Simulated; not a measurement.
System: LiMn, space group Fm-3m, 2 atoms in the cell, a structure borrowed from another compound.

```yaml
crystal:
  lattice:
    - [0.00000, 2.07049, 2.07049]
    - [2.07049, 0.00000, 2.07049]
    - [2.07049, 2.07049, 0.00000]
  atoms:
    - { symbol: Li, position: [0.00000, 0.00000, 0.00000] }
    - { symbol: Mn, position: [0.50000, 0.50000, 0.50000] }
```

Level of theory: DFT with PBE, PAW plane waves, no spin polarisation, 14×14×14 k mesh.

What does the calculation give for the electronic structure? The path is Γ–X–U–K–Γ–L–W–X.

A metal: bands cross the Fermi level along this path. Bands cross the Fermi level on Γ–X, X–U, K–Γ, Γ–L, L–W and W–X, and not on U–K. At W the nearest levels lie 0.62 eV below and 1.12 eV above the Fermi level.

The run has no spin polarisation, so a magnetic state may lie lower. The structure was built from a prototype or by substitution, so it need not be a known phase. The cell is at 33 GPa in this functional.

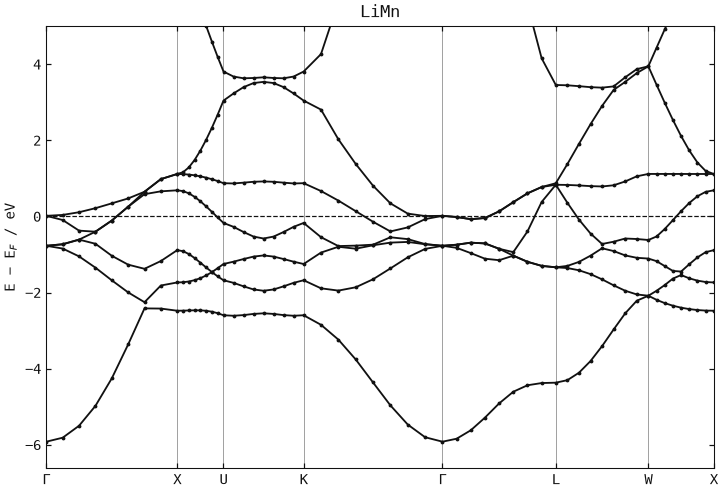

Band structure. Energies are counted from the Fermi level. The path runs straight from each named point to the next.

The run behind this (2 atoms in its input) needed 11 s of wall time on one thread (processor not recorded). The program was a development build.
